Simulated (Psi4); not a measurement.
# A workflow on SnSe (SMILES [Se][Sn]), part 2 of 2

Psi4 1.11. The steps go on from the part before.

### 4 The doublet cation: a geometry optimisation at U-wB97X-D/def2-TZVP (density fitting, core potential) (run 3)

calc.inp

```
memory 1600 MB

molecule molecule1 {
  1 2
  Se     0.00000000     0.00000000     0.01510080
  Sn     0.00000000     0.00000000     4.40464168
  units bohr
  symmetry c1
}

set globals {
  basis def2-TZVP
  reference uks
}

opt("wb97x-d")
print_variables()
```

On the command line:

```bash
$ psi4 -i calc.inp -o calc.out -n 1
```

calc.out:

```text
Psi4 1.11 release

gradient() will perform analytic gradient computation.

   => Loading Basis Set <=

    Name: DEF2-TZVP
    Role: ORBITAL
    Keyword: BASIS

    !!!  WARNING: ECP capability is in beta. Please check occupations closely.  !!!

   => WB97X-D: Empirical Dispersion <=

    Chai and Head-Gordon Dispersion Correction

        s6 =       1.000000

         ---------------------------------------------------------
                                   SCF
                              UKS Reference
                        1 Threads,   1525 MiB Core
         ---------------------------------------------------------

  ==> Geometry <==

    Molecular point group: c1
    Full point group: C_inf_v

    Geometry (in Bohr), charge = 1, multiplicity = 2:

       Center              X                  Y                   Z               Mass
    ------------   -----------------  -----------------  -----------------  -----------------
         SE           0.000000000000     0.000000000000    -2.633965459404    79.916521800000
         SN           0.000000000000     0.000000000000     1.755575420596   119.902201630000

  Running in c1 symmetry.

  Rotational constants: A = ************  B =      0.06515  C =      0.06515 [cm^-1]
  Rotational constants: A = ************  B =   1953.21111  C =   1953.21111 [MHz]
  Nuclear repulsion =  170.405065233154858

  Charge       = 1
  Multiplicity = 2
  Electrons    = 55
  Nalpha       = 28
  Nbeta        = 27

  ==> Algorithm <==

  SCF Algorithm Type is DF.
  DIIS enabled.
  MOM disabled.
  Fractional occupation disabled.
  Guess Type is SAD.
  Energy threshold   = 1.00e-08
  Density threshold  = 1.00e-08
  Integral threshold = 1.00e-12

  ==> Primary Basis <==

  Basis Set: DEF2-TZVP
    Blend: DEF2-TZVP
    Number of shells: 32
    Number of basis functions: 98
    Number of Cartesian functions: 114
    Spherical Harmonics?: true
    Max angular momentum: 3

  Core potential: DEF2-TZVP
    Number of shells: 4
    Number of ECP primitives: 18
    Number of ECP core electrons: 28
    Max angular momentum: 3

  ==> DFT Potential <==

   => LibXC <=

    Version 7.1.2

   => Composite Functional: WB97X-D <=

    wB97X-D Hyb-GGA Exchange-Correlation Functional

    Deriv               =              1
    GGA                 =           TRUE
    Meta                =          FALSE

    Exchange Hybrid     =           TRUE
    MP2 Hybrid          =          FALSE

   => Exchange-Correlation Functionals <=

    1.0000   wB97X-D range-separated functional

   => Exact (HF) Exchange <=

    0.7780            HF,LR [omega = 0.2000]
    0.2220               HF

   => LibXC Density Thresholds  <==

    XC_HYB_GGA_XC_WB97X_D:  1.00E-14

   => Molecular Quadrature <=

    Radial Scheme          =       TREUTLER
    Pruning Scheme         =           NONE
    Nuclear Scheme         =       TREUTLER

    Blocking Scheme        =         OCTREE
    BS radius alpha        =              1
    Pruning alpha          =              1
    Radial Points          =             75
    Spherical Points       =            302
    Total Points           =          42615
    Total Blocks           =            414
    Max Points             =            255
    Max Functions          =             93
    Weights Tolerance      =       1.00E-15

   => Loading Basis Set <=

    Name: (DEF2-TZVP AUX)
    Role: JKFIT
    Keyword: DF_BASIS_SCF

  ==> Integral Setup <==

  DFHelper Memory: AOs need 0.107 GiB; user supplied 1.021 GiB.
  SCF_SUBTYPE=INCORE selected. In-core MEM_DF algorithm will be used.
  Using in-core AOs.

  ==> MemDFJK: Density-Fitted J/K Matrices <==

    J tasked:                   Yes
    K tasked:                   Yes
    wK tasked:                  Yes
    Omega:                2.000E-01
    Memory [MiB]:              1045
    Algorithm:                 Core
    Schwarz Cutoff:           1E-12
    Mask sparsity (%):       1.3744
    Fitting Condition:        1E-10

   => Auxiliary Basis Set <=

  Basis Set: (DEF2-TZVP AUX)
    Blend: DEF2-UNIVERSAL-JKFIT
    Number of shells: 106
    Number of basis functions: 484
    Number of Cartesian functions: 680
    Spherical Harmonics?: true
    Max angular momentum: 5

  Cached 100.0% of DFT collocation blocks in 0.096 [GiB].

  Minimum eigenvalue in the overlap matrix is 3.8799756762E-03.
  Reciprocal condition number of the overlap matrix is 9.3926109704E-04.
    Using symmetric orthogonalization.

  ==> Pre-Iterations <==

  SCF Guess: Superposition of Atomic Densities via on-the-fly atomic UHF (no occupation information).

 WARNING: Atomic UHF is not converging! Try casting from a smaller basis or call Rob at CCMST.
   -------------------------
    Irrep   Nso     Nmo
   -------------------------
     A         98      98
   -------------------------
    Total      98      98
   -------------------------

  ==> Iterations <==

                           Total Energy        Delta E     RMS |[F,P]|

   @DF-UKS iter SAD: -2612.20454626257651   -2.61220e+03   0.00000e+00
[... 2 lines left out ...]
   @DF-UKS iter   3: -2615.53851905956799   -2.11753e+00   4.96525e-03 DIIS/ADIIS
[... 2 lines left out ...]
   @DF-UKS iter   6: -2615.69609501099148   -1.33922e-03   1.96595e-04 DIIS/ADIIS
[... 2 lines left out ...]
   @DF-UKS iter   9: -2615.69706162337843   -1.60233e-05   8.90446e-06 DIIS
[... 2 lines left out ...]
   @DF-UKS iter  12: -2615.69706858064183   -1.42700e-06   2.43438e-06 DIIS
[... 2 lines left out ...]
   @DF-UKS iter  15: -2615.69706639764308    1.60086e-06   8.71281e-07 DIIS
[... 2 lines left out ...]
   @DF-UKS iter  18: -2615.69706625035724    9.09495e-13   2.06390e-08 DIIS
[... 10 lines left out ...]
   @Spin Contamination Metric:   7.876208468E-03
[... 2 lines left out ...]
   @S   Expected:                5.000000000E-01
[... 46 lines left out ...]
  @DF-UKS Final Energy: -2615.69706625036270
[... 5 lines left out ...]
    Two-Electron Energy =                1338.1227111924829387
[... 2 lines left out ...]
    VV10 Nonlocal Energy =                  0.0000000000000000
[... 25 lines left out ...]
 Dipole Y            :         -0.0000001            0.0000000           -0.0000001
[... 112 lines left out ...]
	                                 ==> Convergence Check <==
[... 8 lines left out ...]
	  Convergence Criteria     1.00e-06 *    3.00e-04 *             o    1.20e-03 *             o~
[... 113 lines left out ...]
                           Total Energy        Delta E     RMS |[F,P]|
[... 3 lines left out ...]
   @DF-UKS iter   2: -2615.69709843506871   -5.27374e-06   6.57217e-05 DIIS
[... 2 lines left out ...]
   @DF-UKS iter   5: -2615.69711705639020   -3.80451e-07   1.93579e-06 DIIS
[... 2 lines left out ...]
   @DF-UKS iter   8: -2615.69711718477356   -1.34878e-09   1.19884e-07 DIIS
[... 2 lines left out ...]
   @DF-UKS iter  11: -2615.69711718597227   -8.27640e-11   8.10242e-09 DIIS
[... 10 lines left out ...]
   @S^2 Expected:                7.500000000E-01
[... 2 lines left out ...]
   @S   Observed:                5.000000000E-01
[... 12 lines left out ...]
    Nuclear Repulsion Energy =            169.1498276938108631
[... 2 lines left out ...]
    DFT Exchange-Correlation Energy =     -77.6646023225538045
[... 2 lines left out ...]
    Total Energy =                      -2615.6971171859718197
[... 25 lines left out ...]
 Dipole Z            :         52.6235572          -51.3101269            1.3134302
[... 75 lines left out ...]
	Measures of convergence in internal coordinates in au.
[... 67 lines left out ...]
    Weights Tolerance      =       1.00E-15
[... 22 lines left out ...]
   @DF-UKS iter   1: -2615.69712040177501    1.74195e-03   8.87872e-06 DIIS
[... 2 lines left out ...]
   @DF-UKS iter   4: -2615.69712092826421   -1.43787e-08   6.79788e-07 DIIS
[... 2 lines left out ...]
   @DF-UKS iter   7: -2615.69712093943872   -3.90628e-10   3.86380e-08 DIIS
[... 2 lines left out ...]
   @DF-UKS iter  10: -2615.69712093949238   -8.64020e-12   4.17678e-09 DIIS
[... 10 lines left out ...]
   @S^2 Expected:                7.500000000E-01
[... 2 lines left out ...]
   @S   Observed:                5.000000000E-01
[... 49 lines left out ...]
    Nuclear Repulsion Energy =            169.3371701608160436
[... 2 lines left out ...]
    DFT Exchange-Correlation Energy =     -77.6651188926589953
[... 2 lines left out ...]
    Total Energy =                      -2615.6971209394923790
[... 8 lines left out ...]
  LUNO+3 :   32  A 0.0003964

Computation Completed

Properties will be evaluated at   0.000000,   0.000000,   0.000000 [a0]

Properties computed using the SCF density matrix

 Multipole Moments:

 ------------------------------------------------------------------------------------
     Multipole            Electronic (a.u.)      Nuclear  (a.u.)        Total (a.u.)
 ------------------------------------------------------------------------------------

 L = 1.  Multiply by 2.5417464519 to convert [e a0] to [Debye]
 Dipole X            :          0.0000002            0.0000000            0.0000002
 Dipole Y            :         -0.0000014            0.0000000           -0.0000014
 Dipole Z            :         52.5633883          -51.2533611            1.3100271
 Magnitude           :                                                    1.3100271

 ------------------------------------------------------------------------------------

	total time  =          3 seconds =       0.05 minutes

         ------------------------------------------------------------
                                   SCF GRAD
         ------------------------------------------------------------

  ==> Geometry <==

    Molecular point group: c1
    Full point group: C_inf_v

    Geometry (in Bohr), charge = 1, multiplicity = 2:

       Center              X                  Y                   Z               Mass
    ------------   -----------------  -----------------  -----------------  -----------------
         SE           0.000000000000     0.000000000000    -2.650576099184    79.916521800000
         SN           0.000000000000     0.000000000000     1.766646648129   119.902201630000

  Nuclear repulsion =  169.337170160816044

   => Molecular Quadrature <=

    Radial Scheme          =       TREUTLER
    Pruning Scheme         =           NONE
    Nuclear Scheme         =       TREUTLER

    Blocking Scheme        =         OCTREE
    BS radius alpha        =              1
    Pruning alpha          =              1
    Radial Points          =             75
    Spherical Points       =            302
    Total Points           =          42615
    Total Blocks           =            413
    Max Points             =            253
    Max Functions          =             93
    Weights Tolerance      =       1.00E-15

  -Total Gradient:
     Atom            X                  Y                   Z
    ------   -----------------  -----------------  -----------------
       1        0.000000001966    -0.000000013379    -0.000414795579
       2        0.000000001062    -0.000000007191    -0.000359208916

	total time  =          2 seconds =       0.03 minutes

    			-----------------------------------------

    			 OPTKING 3.0: for geometry optimizations

    			        with contributions from

    			-----------------------------------------

	                            ===> Fragment 1 <==

	 Z (Atomic Numbers)          Masses                          Geom
	      34.000000            79.916522          0.00000000  0.00000000 -2.65057610
	      50.000000            119.902202         0.00000000  0.00000000  1.76664665

	 - Coordinate -           - BOHR/RAD -       - ANG/DEG -
	 R(1,2)           =         4.417223           2.337494

	        --- Internal Coordinate Step in ANG or DEG, aJ/ANG or AJ/DEG ---
	-------------------------------------------------------------------------------
	           Coordinate      Previous         Force          Change          New
	           ----------      --------        ------          ------        ------
	               R(1,2)       2.33749       -0.00023       -0.00009       2.33740
	-------------------------------------------------------------------------------

	                                 ==> Convergence Check <==

	Measures of convergence in internal coordinates in au.

	Criteria marked as inactive (o), active & met (*), and active & unmet ( ).

	----------------------------------------------------------------------------------------------
	   Step    Total Energy     Delta E     Max Force     RMS Force      Max Disp      RMS Disp
	----------------------------------------------------------------------------------------------
	  Convergence Criteria     1.00e-06 *    3.00e-04 *             o    1.20e-03 *             o
	----------------------------------------------------------------------------------------------
	     3   -2615.69712094   -3.75e-06      2.78e-05 *    2.78e-05 o    1.69e-04 *    1.69e-04 o  ~
	----------------------------------------------------------------------------------------------

Next Geometry in Ang
	Fragment 1 (Ang)

	   Se   0.0000000000   0.0000000000  -1.4025796966
	   Sn   0.0000000000   0.0000000000   0.9348243752

    Final optimized geometry and variables:
    Molecular point group: c1
    Full point group: C_inf_v

    Geometry (in Bohr), charge = 1, multiplicity = 2:

    SE           0.000000000000     0.000000000000    -2.650576099184
    SN           0.000000000000     0.000000000000     1.766646648129

  Variable Map:
  ----------------------------------------------------------------------------
  "CURRENT ENERGY"                       =>   -2615.697120939492
  "CURRENT REFERENCE ENERGY"             =>   -2615.697120939492
  "DD SOLVATION ENERGY"                  =>       0.000000000000
  "DFT FUNCTIONAL TOTAL ENERGY"          =>   -2615.697056718463
  "DFT TOTAL ENERGY"                     =>   -2615.697120939492
  "DFT VV10 ENERGY"                      =>       0.000000000000
  "DFT XC ENERGY"                        =>     -77.665118892659
  "DISPERSION CORRECTION ENERGY"         =>      -0.000064221030
  "GRID ELECTRONS ALPHA"                 =>      28.000002524989
  "GRID ELECTRONS BETA"                  =>      27.000002576595
  "GRID ELECTRONS TOTAL"                 =>      55.000005101584
  "NUCLEAR REPULSION ENERGY"             =>     169.337170160816
  "ONE-ELECTRON ENERGY"                  =>   -4044.446873647490
  "OPTIMIZATION ITERATIONS"              =>       3.000000000000
  "PCM POLARIZATION ENERGY"              =>       0.000000000000
  "PE ENERGY"                            =>       0.000000000000
  "SCF ITERATION ENERGY"                 =>   -2615.697120939492
  "SCF ITERATIONS"                       =>      10.000000000000
  "SCF TOTAL ENERGY"                     =>   -2615.697120939492
  "TWO-ELECTRON ENERGY"                  =>    1337.077765660870
  "WB97X-D DISPERSION CORRECTION ENERGY" =>      -0.000064221030
  "XC GRID RADIAL POINTS"                =>      75.000000000000
  "XC GRID SPHERICAL POINTS"             =>     302.000000000000
  "XC GRID TOTAL POINTS"                 =>   42615.000000000000

  Array Variable Map:
  ----------------------------------------------------------------------------
  "-D GRADIENT"                          =>      -0.000000000000 ... -0.000086821988 2 by 3
  "CURRENT DIPOLE"                       =>       0.000000199807 ... 1.310027136684 1 by 3
  "CURRENT GRADIENT"                     =>       0.000000001966 ... -0.000359208916 2 by 3
  "DFT TOTAL GRADIENT"                   =>       0.000000001966 ... -0.000359208916 2 by 3
  "SCF DIPOLE"                           =>       0.000000199807 ... 1.310027136684 1 by 3
  "SCF TOTAL ENERGIES"                   =>   -2615.698862353534 ... -2615.697120939492 1 by 11
  "SCF TOTAL GRADIENT"                   =>       0.000000001966 ... -0.000359208916 2 by 3

    Psi4 run time: 0:00:16.00

[set-up sections that repeat, and orbital energies of the middle runs, are left out above]
```

On the terminal:

```text
Optimizer: Optimization complete!
```

Run time: 17 s. Hardware: 1 thread of Intel Xeon 6975P-C (Granite Rapids), shared host; peak memory 0.49 GiB.

Step by step:

```
step  energy from the first frame kept (eV)  largest force (eV/Å)
   0                                 0.0000                0.2445
   1                                -0.0014                0.0621
   2                                -0.0015                0.0213
```

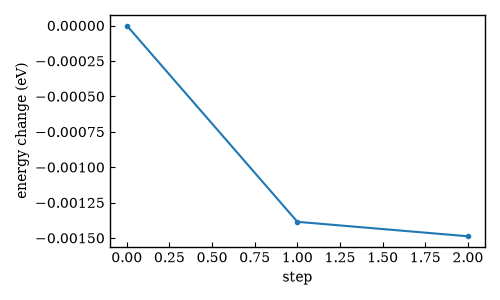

Energy along the run.

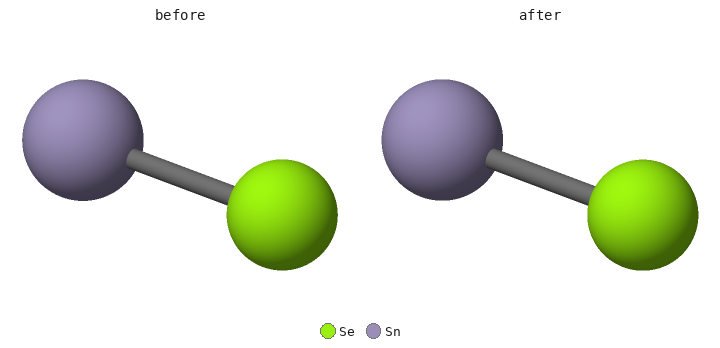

Before and after, at one scale.

After the run. Bond lengths: Se1–Sn2 2.337 Å.

### 5 The energy at wB97X-D/def2-TZVP (density fitting, core potential) (run 4)

input.dat

```
memory 1600 MB

molecule geom {
  0 1
  Se     0.000000     0.000000    -0.000799
  Sn     0.000000     0.000000     2.336695
}

set globals {
  basis def2-TZVP
}

energy('wb97x-d')
```

On the command line:

```bash
$ psi4 -i input.dat -o output.dat -n 1
```

output.dat, cut to the lines that bear on the results:

```text
[...]
    !!!  WARNING: ECP capability is in beta. Please check occupations closely.  !!!
[...]
  Running in c2v symmetry.
[...]
  Nuclear repulsion =  169.337142076582865
[...]
  Multiplicity = 1
[...]
  Nalpha       = 28
  Nbeta        = 28
[...]
    Number of basis functions: 98
[...]
   @DF-RKS iter   1: -2615.05857201542767   -3.02127e+00   4.08803e-02 DIIS/ADIIS
[...]
   @DF-RKS iter  10: -2616.04383392796080   -2.65240e-08   5.32523e-07 DIIS
[...]
    Orbital Energies [Eh]
    ---------------------
    Doubly Occupied:
       1A1  -454.132052     2A1   -58.220561     1B2   -52.247434
       1B1   -52.247434     3A1   -52.247308     4A1    -7.908866
       5A1    -5.841219     2B2    -5.841043     2B1    -5.841043
       6A1    -5.234193     3B1    -3.573046     3B2    -3.573046
       7A1    -3.563018     8A1    -2.183859     4B2    -2.183182
       4B1    -2.183182     1A2    -2.183016     9A1    -2.182985
      10A1    -1.141197     2A2    -1.141196    11A1    -1.135180
       5B1    -1.133197     5B2    -1.133197    12A1    -0.745069
      13A1    -0.514651    14A1    -0.329028     6B1    -0.321380
       6B2    -0.321380
[...]
  @DF-RKS Final Energy: -2616.04383392796080
   => Energetics <=
    Nuclear Repulsion Energy =            169.3371420765828645
    One-Electron Energy =               -4059.0170553446487247
    Two-Electron Energy =                1351.4357494543648954
    DFT Exchange-Correlation Energy =     -77.7996058931666710
    Empirical Dispersion Energy =          -0.0000642210934331
    VV10 Nonlocal Energy =                  0.0000000000000000
    Total Energy =                      -2616.0438339279608044
[...]
 Multipole Moments:
 ------------------------------------------------------------------------------------
     Multipole            Electronic (a.u.)      Nuclear  (a.u.)        Total (a.u.)
 ------------------------------------------------------------------------------------
 L = 1.  Multiply by 2.5417464519 to convert [e a0] to [Debye]
 Dipole X            :          0.0000000            0.0000000            0.0000000
 Dipole Y            :          0.0000000            0.0000000            0.0000000
 Dipole Z            :         52.5705331          -51.2533696            1.3171635
 Magnitude           :                                                    1.3171635
[...]
```

It took 3.3 s on 1 thread of Intel Xeon 6975P-C (Granite Rapids), shared host; peak memory 0.41 GiB.

### 6 What came out

What follows sums up all 2 parts.

```
                                                               quantity           value
                      run 1, wB97X-D/def2-TZVP: total energy at the end  -2616.04399 Eh
                                run 1, wB97X-D/def2-TZVP: dipole moment          3.28 D
                                  run 1, wB97X-D/def2-TZVP: HOMO energy        -8.78 eV
                                  run 1, wB97X-D/def2-TZVP: LUMO energy        -1.00 eV
                                run 1, wB97X-D/def2-TZVP: HOMO–LUMO gap         7.78 eV
                                  run 1, wB97X-D/def2-TZVP: bond length         2.323 Å
                            run 1, wB97X-D/def2-TZVP: dispersion energy    -0.16 kJ/mol
                                    doublet cation, run 2: total energy  -2615.69707 Eh
              doublet cation, run 2: HOMO energy (highest over α and β)       -14.97 eV
               doublet cation, run 2: LUMO energy (lowest over α and β)        -9.99 eV
                               doublet cation, run 2: dispersion energy    -0.16 kJ/mol
                                            doublet cation, run 2: ⟨S²⟩           0.758
                         doublet cation, run 3: total energy at the end  -2615.69712 Eh
              doublet cation, run 3: HOMO energy (highest over α and β)       -14.93 eV
               doublet cation, run 3: LUMO energy (lowest over α and β)        -9.98 eV
                                     doublet cation, run 3: bond length         2.337 Å
                               doublet cation, run 3: dispersion energy    -0.17 kJ/mol
                                            doublet cation, run 3: ⟨S²⟩           0.758
                                 run 4, wB97X-D/def2-TZVP: total energy  -2616.04383 Eh
                                run 4, wB97X-D/def2-TZVP: dipole moment          3.35 D
                                  run 4, wB97X-D/def2-TZVP: HOMO energy        -8.75 eV
                                  run 4, wB97X-D/def2-TZVP: LUMO energy        -1.03 eV
                                run 4, wB97X-D/def2-TZVP: HOMO–LUMO gap         7.71 eV
                            run 4, wB97X-D/def2-TZVP: dispersion energy    -0.17 kJ/mol
adiabatic ionisation energy (to the doublet cation, no zero-point term)        9.439 eV
```

**Reading.** The adiabatic ionisation energy (to the doublet cation, no zero-point term) is 9.44 eV (218 kcal/mol). The optimisation (run 1, wB97X-D/def2-TZVP) took 3 steps and changed the energy by -0.000 eV. The optimisation (doublet cation, run 3) took 3 steps and changed the energy by -0.001 eV.
